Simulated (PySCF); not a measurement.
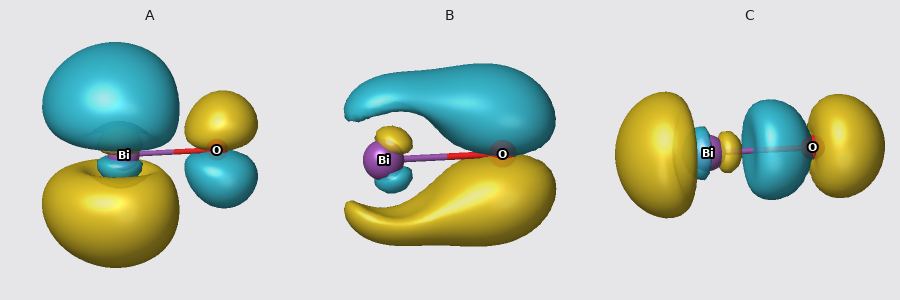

The picture shows: BiO (charge +1). Three frontier orbitals, each drawn at the value that holds 80 % of its norm (yellow and cyan are the two phases), in no order; of a degenerate pair one member is drawn.

Core potentials replace the inner electrons of Bi.

Computed with PBE0/def2-SVPD, non-relativistic Hamiltonian with scalar-relativistic core potentials where named, at a bond length of 1.883 Å (PySCF).

Q: Name the orbitals and rank them from lowest to highest energy.

A: Orbital C: σ, occupied, −15.91 eV; shared between the atoms (Bi 35 %, O 65 %).
Orbital B: π, occupied, −15.56 eV; mainly on O (80 %).
Orbital A: π, empty, −10.17 eV; mainly on Bi (85 %).
